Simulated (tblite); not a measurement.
Run report: C2H2F2OTi, energy and gradient calculation

System: C2H2F2OTi.
Method: GFN2-xTB, R-SCC (tblite 0.8.0).

A bond length was changed on purpose from its optimised value.

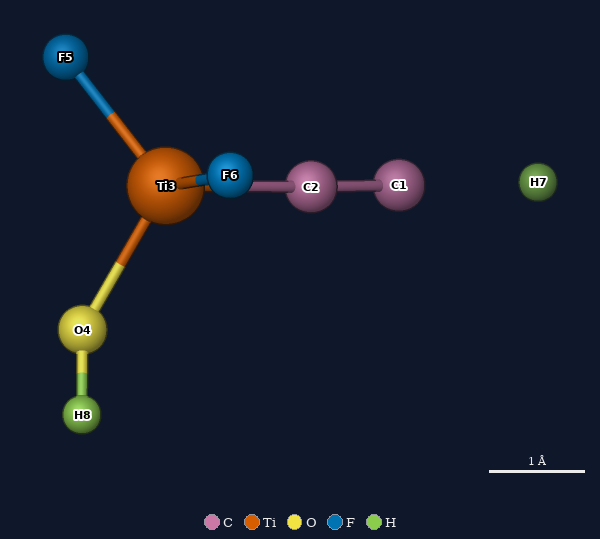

Fig. 1: The structure (ball-and-stick view, seen at a tilt; atoms are numbered from 1 in the order of the input). Sticks mark near contacts. Bond lengths as drawn: C–C 1.21 Å, C–Ti 2.02 Å, F–Ti 1.75 Å, H–O 0.96 Å and O–Ti 1.76 Å.

## The input (calc.py)
```python
import json
import numpy as np
from tblite.interface import Calculator
from tblite.interface import symbols_to_numbers

symbols = list(map(str, np.loadtxt("geom.xyz", skiprows=2, usecols=0, dtype=str, ndmin=1)))
numbers = np.array(symbols_to_numbers(symbols))
positions = np.loadtxt("geom.xyz", skiprows=2, usecols=(1, 2, 3), ndmin=2) / 0.52917721

tb = Calculator("GFN2-xTB", numbers, positions, charge=0, uhf=0)
tb.set("accuracy", 0.1)
wfn = tb.singlepoint()

print(f"Energy: {wfn.get('energy'):.8f} Eh")
eps = np.atleast_2d(wfn.get("orbital-energies")) * 27.211386
occ = np.atleast_2d(wfn.get("orbital-occupations"))
filled = occ.sum(axis=0) if eps.shape[0] == 1 else occ[0]
homo = np.nonzero(filled > 0.5)[0].max()
print("  MO   occupation   energy/eV")
for i in range(max(0, homo - 4), min(eps.shape[1], homo + 5)):
    print(f"{i + 1:4d} {filled[i]:10.4f} {eps[0, i]:12.4f}")
mu = wfn.get("dipole") * 2.541746
print(f"dipole: {np.linalg.norm(mu):.4f} D, components " + " ".join(f"{c:.4f}" for c in mu))
q = wfn.get("charges")
g = wfn.get("gradient")
print("atom     charge      dE/dx        dE/dy        dE/dz   (Eh/bohr)")
for i, s in enumerate(symbols):
    print(f"{s:<2}{i + 1:<3} {q[i]:9.4f} {g[i, 0]:12.7f} {g[i, 1]:12.7f} {g[i, 2]:12.7f}")
print(f"gradient norm {np.linalg.norm(g):.6f} Eh/bohr")
out = {k: np.asarray(wfn.get(k)).tolist() for k in ("energy", "gradient", "charges", "dipole", "orbital-energies", "orbital-occupations")}
out.update(symbols=symbols, positions=(positions * 0.529177210903).tolist())
json.dump(out, open("results.json", "w"))
```

## File geom.xyz
```
8

C      0.960538    -0.794051    -0.889855
C      0.351438     0.003149    -0.207055
Ti    -0.630362     1.354149     0.932045
O     -2.280562     0.769949     1.129545
F     -0.631362     2.902949     0.120845
F      0.183338     1.441449     2.475545
H      1.928600    -2.051200    -1.972400
H     -2.801162     0.227649     1.723645
```

Run on 1 thread of Intel Xeon @ 2.50GHz (Skylake/Cascade Lake), 189 GiB of memory available, shared host.

Launched with:
```bash
python calc.py
```

## The program's output
```
------------------------------------------------------------
  cycle        total energy    energy error   density error
------------------------------------------------------------
      1     -20.26014686342  -2.0419406E+01   4.4641731E-01
      2     -20.44201697403  -1.8187011E-01   2.4968342E-01
      3     -20.32757853450   1.1443844E-01   1.4746098E-01
      4     -20.43378891422  -1.0621038E-01   7.1393170E-02
      5     -20.46436457948  -3.0575665E-02   3.6370904E-02
      6     -20.46854688603  -4.1823066E-03   2.1039126E-02
      7     -20.46978882163  -1.2419356E-03   5.3066991E-03
      8     -20.46987299814  -8.4176509E-05   2.7209380E-03
      9     -20.46989149156  -1.8493421E-05   7.2268735E-04
     10     -20.46989188093  -3.8937100E-07   3.5910318E-04
     11     -20.46989182847   5.2460969E-08   2.8262206E-04
     12     -20.46989209478  -2.6631246E-07   4.6797929E-05
     13     -20.46989209524  -4.5253756E-10   1.0012575E-05
     14     -20.46989209525  -1.5933921E-11   3.6882576E-06
     15     -20.46989209527  -1.8758328E-11   8.0283777E-07
------------------------------------------------------------

 total:                                   0.014 sec
Energy: -20.46989210 Eh
  MO   occupation   energy/eV
  13     2.0000     -13.0732
  14     2.0000     -12.8684
  15     2.0000     -11.7380
  16     2.0000     -11.7272
  17     2.0000     -11.4309
  18     0.0000      -8.5426
  19     0.0000      -8.3919
  20     0.0000      -8.2555
  21     0.0000      -7.0533
dipole: 2.5169 D, components -1.5079 -1.8645 0.7644
atom     charge      dE/dx        dE/dy        dE/dz   (Eh/bohr)
C 1     -0.0390   -0.0243722    0.0309245    0.0269593
C 2     -0.1717   -0.0092879    0.0110119    0.0100905
Ti3      1.1975    0.0152765    0.0005229   -0.0030962
O 4     -0.5699   -0.0224692   -0.0054575    0.0015331
F 5     -0.3931   -0.0027410    0.0076103   -0.0026898
F 6     -0.3973    0.0037807    0.0011880    0.0088645
H 7      0.0404    0.0364660   -0.0471972   -0.0407166
H 8      0.3331    0.0033473    0.0013970   -0.0009450
gradient norm 0.093610 Eh/bohr
```

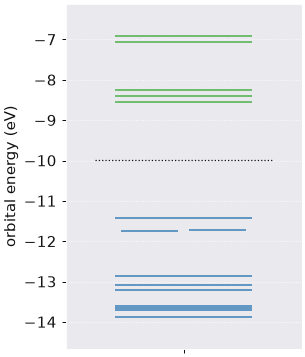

Fig. 2: Orbital energies near the frontier; the dotted line parts filled from empty levels, and levels within 0.02 eV of each other stand side by side. Highest filled −11.43 eV, lowest empty −8.54 eV, 2.89 eV apart.

## Results in brief

```csv
quantity,value
outcome,converged
total energy,−20.469892 hartree
basis functions,31
largest force,3.714 eV/Å
HOMO,−11.43 eV
LUMO,−8.54 eV
dipole moment,2.52 D
peak memory,0.067 GiB
```

Run time: the tblite run behind this (8 atoms in its input) took 0.44 s on one thread of Intel Xeon at 2.5 GHz (Skylake/Cascade Lake). The machine was shared with other jobs, which can slow a run.
